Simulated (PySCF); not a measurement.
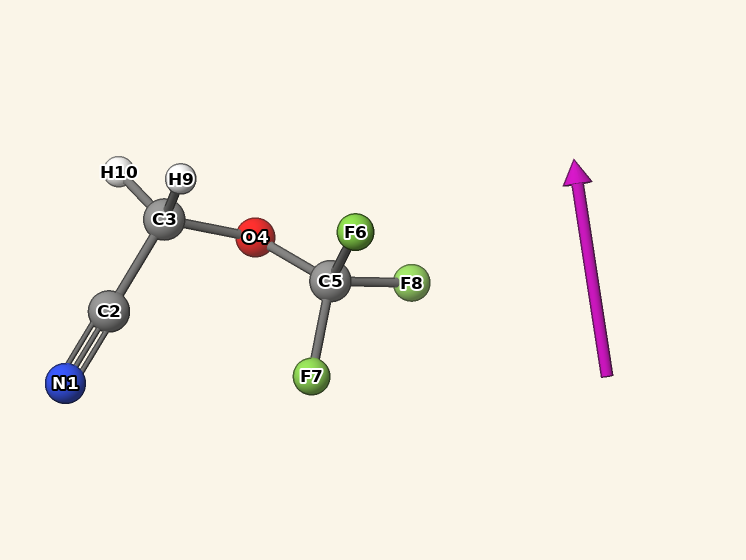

The arrow beside the molecule shows the direction of the dipole moment, from the negative to the positive end (its length means nothing). Computed geometry: GFN2-xTB optimisation. No frequency run is at hand to confirm it as a minimum. Level of theory: CAM-B3LYP/def2-SVPD, gas phase (PySCF 2.14.0).

Question: Estimate the dipole moment.

Answer: 3.53 D; it points from the side of F7 to the side of H10 (the outermost atoms at the two ends).

Time and hardware: the TDDFT CAM-B3LYP/def2-SVPD run behind this (10 atoms in its input) needed 36 s on one thread (processor not recorded).
